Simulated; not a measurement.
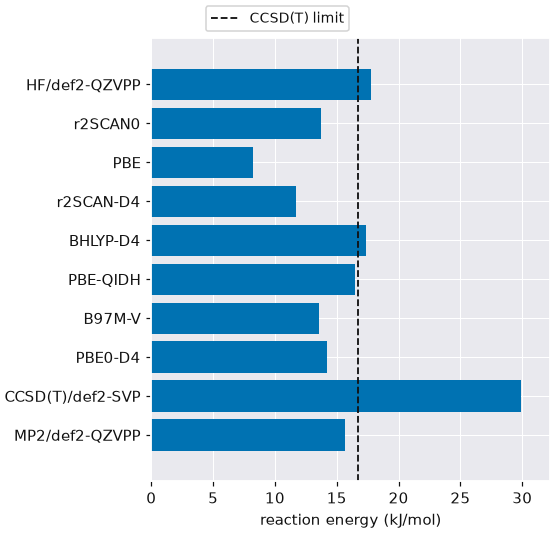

Electronic reaction energy of C₂H₇BFN (BNC(C)F) + HCl (Cl) → C₂H₄ClF (CC(F)Cl) + BNH₄ (BN) (SMILES in brackets) at several levels (functionals in def2-TZVPP unless a basis is named), isolated molecules at PBE0-D4 triple-zeta geometries, minima by their frequencies, no zero-point or thermal terms. The line is frozen-core CCSD(T) at the basis limit (MP2 extrapolated from triple and quadruple zeta, plus CCSD(T) less MP2 in a smaller set). PBE-QIDH holds a correlation term that converges slowly with the basis, so part of the distance to the limit is basis error. No dispersion term is added to r2SCAN0, PBE and PBE-QIDH. The distance of CCSD(T)/def2-SVP and MP2/def2-QZVPP to the limit includes basis error.

**What range do the values span, the line included?**

From 8.2 kJ/mol (PBE) to 29.9 kJ/mol (CCSD(T)/def2-SVP).

**What do zero-point energy and temperature add?**

Zero-point change 6.6 kJ/mol; at 298.15 K and 1 bar the CCSD(T) limit plus thermal terms gives an enthalpy of reaction of 21.8 and a free energy of 16.7 kJ/mol (harmonic PBE0-D4 modes, ideal gas).

Known limits of this run: one conformer of each flexible molecule.
